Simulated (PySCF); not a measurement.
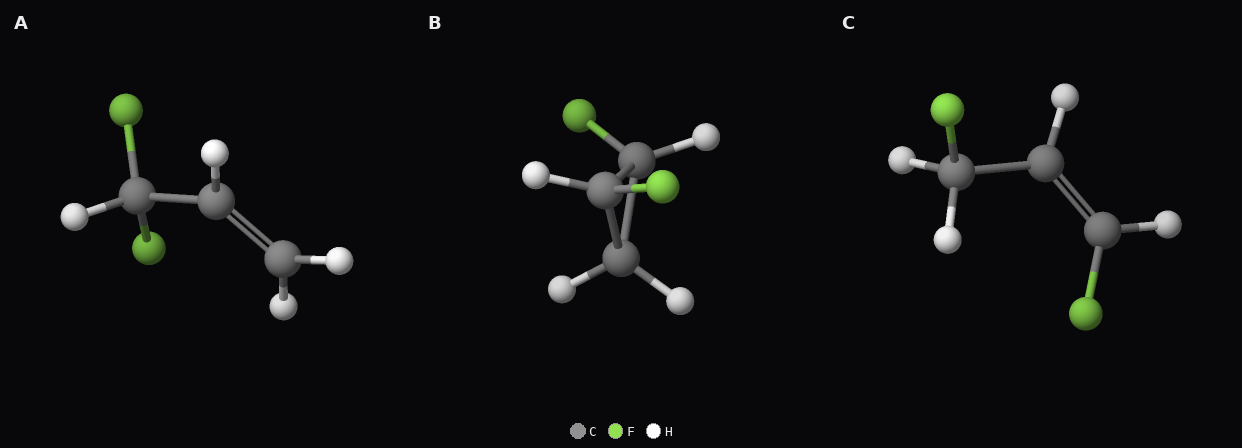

3 stationary structures of one formula. Geometries: PBE0-D3(BJ)/def2-SVP. Electronic energies: PBE0-D3(BJ)/def2-SVP (PySCF 2.14.0), without zero-point energy. No frequency run is at hand to confirm each as a minimum. Each is one conformer, not always the lowest.

Which structure is the most stable?

Answer. A is lowest; C lies 0.329 eV above it, B lies 0.510 eV above it. A is `C=CC(F)F`, B is `F[C@@H]1C[C@H]1F`, C is `F/C=C\CF`.

Time and hardware: 3 timed runs behind this (PBE0-D3(BJ)/def2-SVP geometry optimisation) took 20 to 48 s of wall time each, on one thread of Arm Neoverse N1 or Arm Neoverse V2. Shared hosts.
